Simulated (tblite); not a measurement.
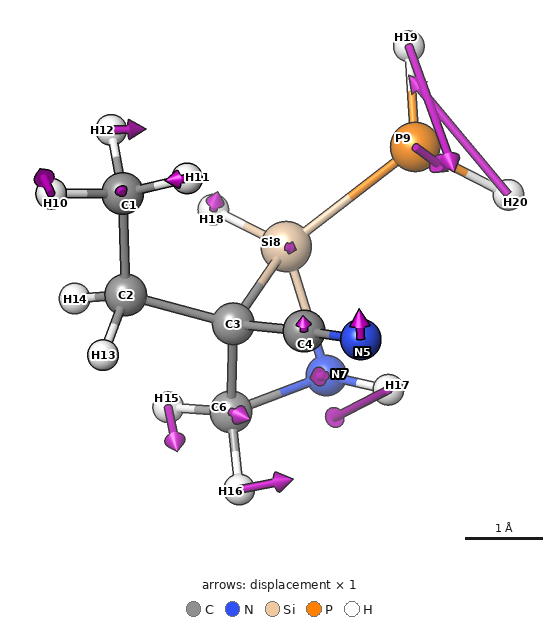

This is a relaxation of C₅H₁₁N₂PSi. The starting structure is drawn; purple arrows show the displacements, at their true length. The two geometries are superimposed by the best rigid fit.

A ball-and-stick model, seen from a free direction.

All numbers below come from tblite, GFN2-xTB geometry optimisation, gas phase. 

> What happened in the run?

The largest move after the best rigid fit is that of H19, 2.31 Å. Largest moves by element: H 2.31 Å, P 0.72 Å, N 0.43 Å, C 0.38 Å, Si 0.17 Å. Near-neighbour distances that change, for instance: C3–Si8 1.858 → 1.951 Å, P9–H19 1.445 → 1.383 Å, N7–Si8 1.771 → 1.716 Å, N7–H17 1.053 → 1.006 Å. Bond angles that change, for instance: Si8–N7–H17 110.0° → 137.2°, Si8–P9–H19 113.6° → 95.4°, H19–P9–H20 107.7° → 92.9°. Among other motions, torsion angles change about C3–C6 by about 30°, C3–Si8 by about 20°, C1–C2 by about 20°. Over 257 geometry steps the energy falls by 198.8 kJ/mol. The run took 5.9 s on 1 thread of Intel(R) Xeon(R) Processor @ 2.70GHz, with other jobs on the host.
